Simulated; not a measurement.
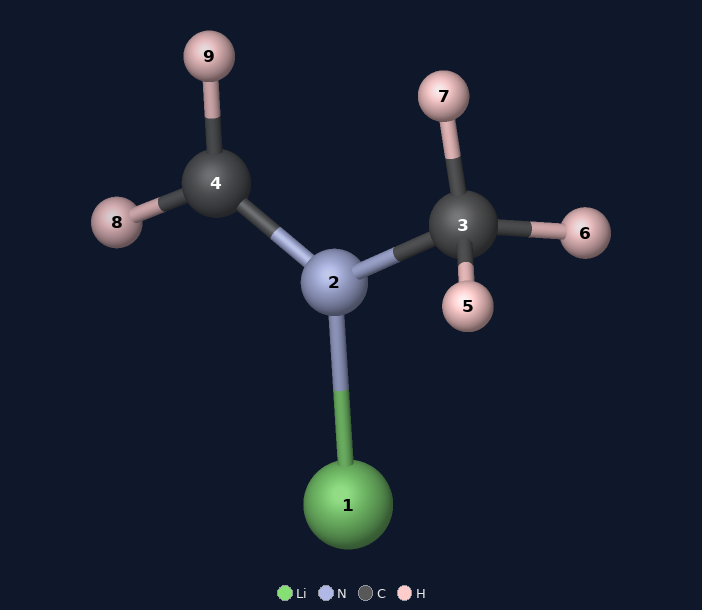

Atoms carry their numbers in the input. The species has charge +1 and is a spin singlet. The geometry was computed by an optimisation with PBE-D4/def2-SVP. No frequency run is at hand to confirm it as a minimum.

List the bonds and their lengths.

| bond | length (Å) |
| --- | --- |
| Li1–N2 | 1.945 |
| N2–C3 | 1.466 |
| N2–C4 | 1.285 |
| C3–H5 | 1.110 |
| C3–H6 | 1.110 |
| C3–H7 | 1.110 |
| C4–H8 | 1.107 |
| C4–H9 | 1.111 |

Run time: the calculation behind this (9 atoms in its input) took 29 s on 2 threads of Arm Neoverse V1. The host was shared with other jobs. The program was a development build.
